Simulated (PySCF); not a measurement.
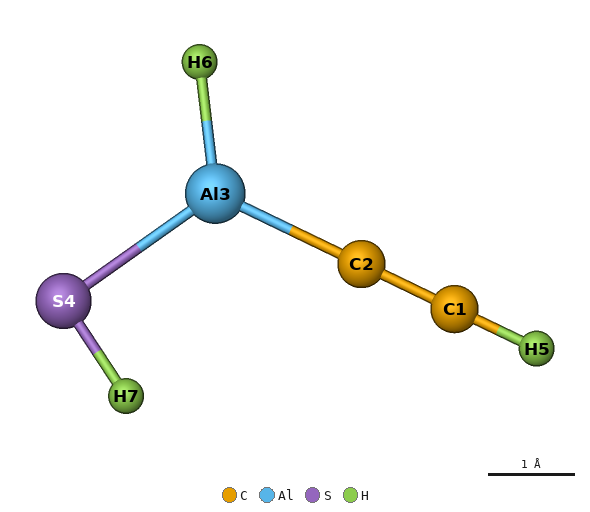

Orthographic view with a scale bar. Computed geometry: PBE0-D4/def2-TZVP optimisation. No frequency run is at hand to confirm it as a minimum.

Write Cartesian coordinates in Å in the frame of the picture: x to the right, y up, z towards the viewer, origin at the mean of the atomic positions.

```xyz
7
C2H3AlS
C    2.04  -0.48   0.13
C    0.95   0.04   0.01
Al  -0.75   0.86  -0.18
S   -2.52  -0.39   0.02
H    2.99  -0.94   0.24
H   -0.93   2.40  -0.48
H   -1.79  -1.49   0.25
```

Cost: the PBE0-D4/def2-TZVP run behind this (7 atoms in its input) took 45 s on 2 threads of Intel Xeon at 2.6 GHz. The host was shared with other jobs, which can slow a run.
